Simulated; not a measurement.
**C3CoNO4 (Co(NO)(CO)3) (charge −1, doublet): density, localisation and related maps**

Input

```
crystal:
  periodic: [false, false, false]
  atoms:
    - {symbol: Co, position_ang: [-0.055322, -0.116148, 0.076688]}
    - {symbol: N, position_ang: [-0.077526, -0.154689, 1.858607]}
    - {symbol: O, position_ang: [0.184557, 0.429537, 2.867593]}
    - {symbol: C, position_ang: [1.585386, -0.033741, -0.538211]}
    - {symbol: O, position_ang: [2.674158, 0.045213, -0.953688]}
    - {symbol: C, position_ang: [-0.803552, 1.367061, -0.484063]}
    - {symbol: O, position_ang: [-1.279408, 2.361667, -0.869589]}
    - {symbol: C, position_ang: [-0.870070, -1.531899, -0.649973]}
    - {symbol: O, position_ang: [-1.358231, -2.366993, -1.307355]}
basis:
  gaussian: {orbitals: def2-TZVPD, initial_orbitals: start.molden}
total_charge: -1
magnetization: {spin_polarized: true, initial_magnetization: 1}
hamiltonian: {xc: pbe0, dispersion: d4}
scf: {omitted_lower_state_checks: [starts]}
output: {orbitals: {seedname: orbitals}}
```

Run with:

```sh
dft run in.yaml --threads 4 --pin off --events-out ev --progress --plain --max-ram 8704MiB
```

Geometry: r2SCAN-D4/def2-SVPD; ⟨S²⟩ = 0.90, above the pure value of 0.75.

Level of theory: UKS PBE0-D4/def2-TZVPD.

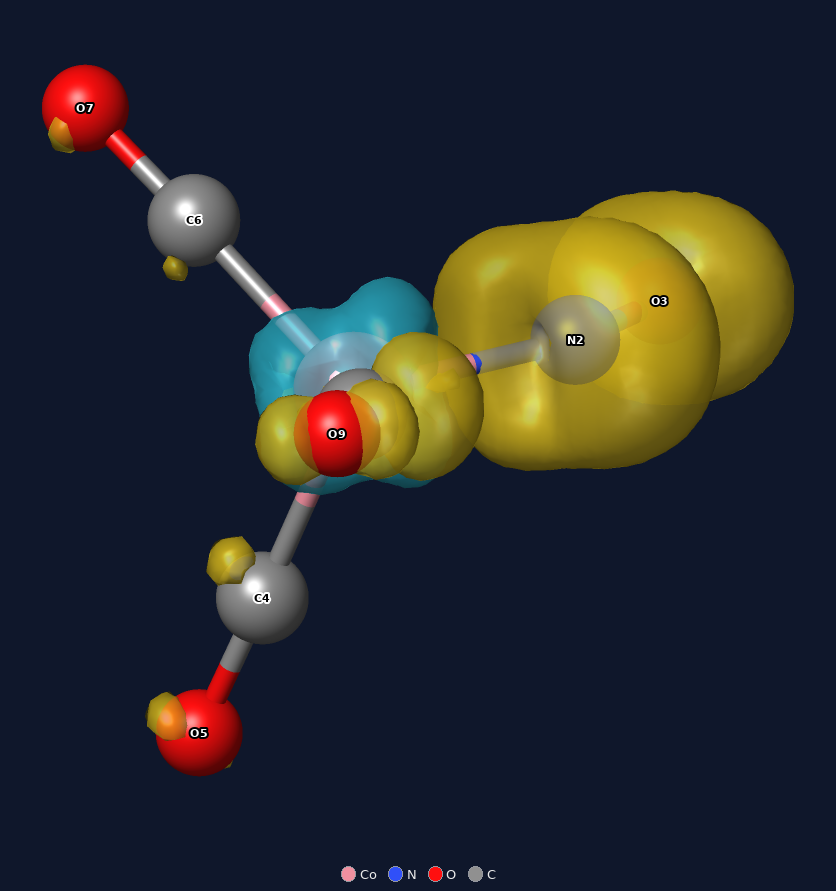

Figure 1. Isosurfaces of the spin density (α minus β) at +0.04 (yellow) and −0.04 e/Å³ (cyan), seen at an oblique angle.

> Which atoms carry the spin?

The unpaired spin (1 electron) lies mostly on N2 (about 0.6), O3 (about 0.4) and C8 (about 0.1), in electrons by Hirshfeld's partition, with opposite, polarisation-induced spin on Co1.

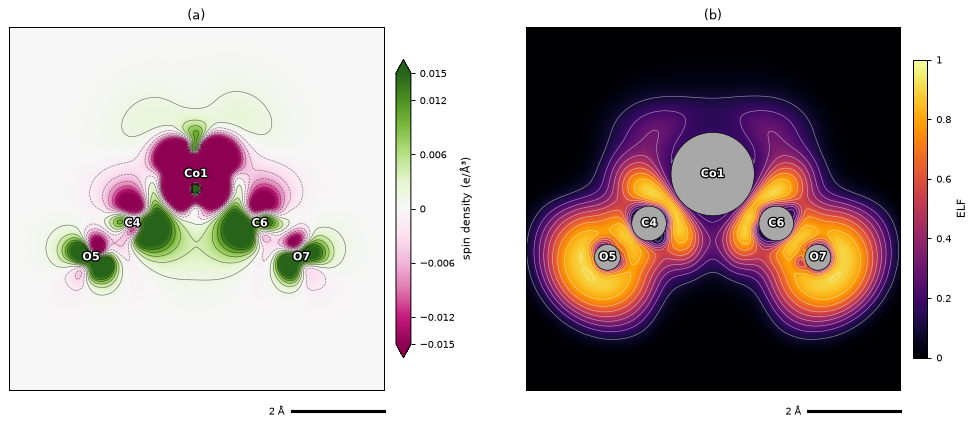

Figure 2. (a) spin density; (b) ELF on the plane of atoms C4, Co1 and C6. Grey discs cover the atomic cores in the ELF map.

> Interpret the plot.

Atoms in the plane: Co, C and O.
C–O (1.17 Å): the ELF peaks at about 0.85 between the atoms: a short, multiple covalent bond.
C–Co (1.75 Å): the ELF peaks at about 0.85 in the valence shell of C, 0.6 Å from its nucleus, and is about 0.25 at the midpoint.
The ELF also peaks beside O7 and O5, away from the bonds: non-bonding electrons, paired or unpaired.

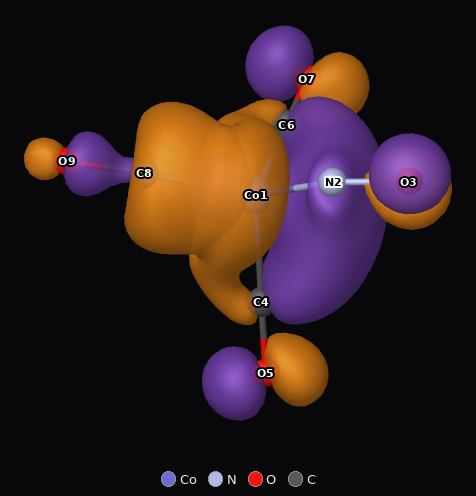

Figure 3. The HOMO (β) at ±0.08 Å⁻³ᐟ² (orange and purple are the two phases), seen across its widest extent.

> What is the character of this orbital?

By Hirshfeld shares it lies mainly on Co1 (about 55 %), C8 (about 10 %), C6 (about 10 %) and C4 (about 10 %). Its energy is −1.93 eV.

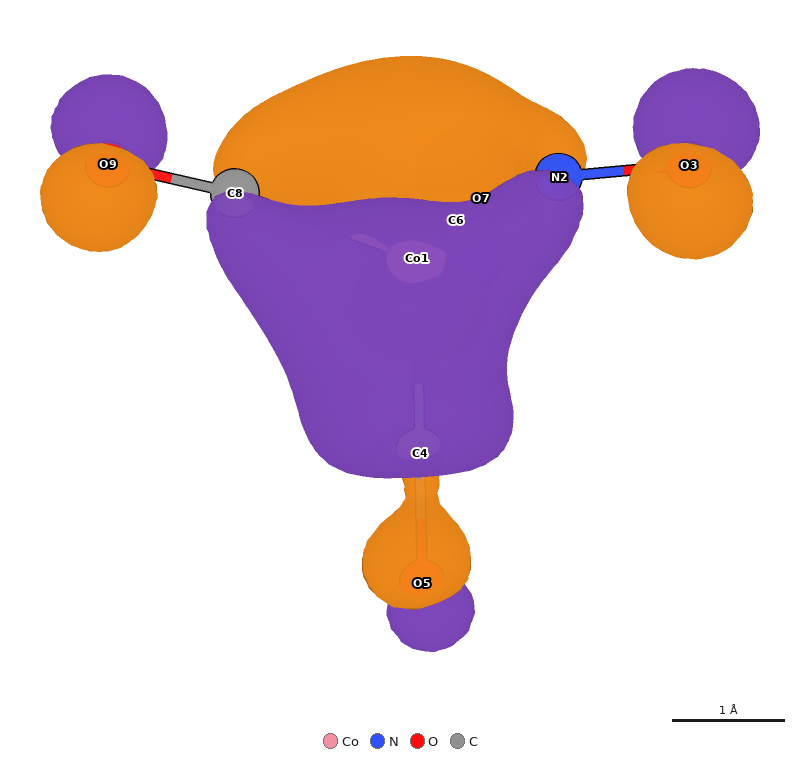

Figure 4. The HOMO−1 (β) at ±0.1 Å⁻³ᐟ² (orange and purple are the two phases), seen at a tilt.

> Describe this orbital and give its energy.

It lies mainly on Co1 (about 50 %), C6 (about 10 %), C4 (about 10 %), C8 (about 10 %) and O3 (about 5 %). Its energy is −2.20 eV.

Time and hardware: the PBE0-D4/def2-TZVPD single point behind this (9 atoms in its input) needed 41 s of wall time on 4 threads of Intel Xeon 6975P-C. The host was shared with other jobs. The program was a development build.
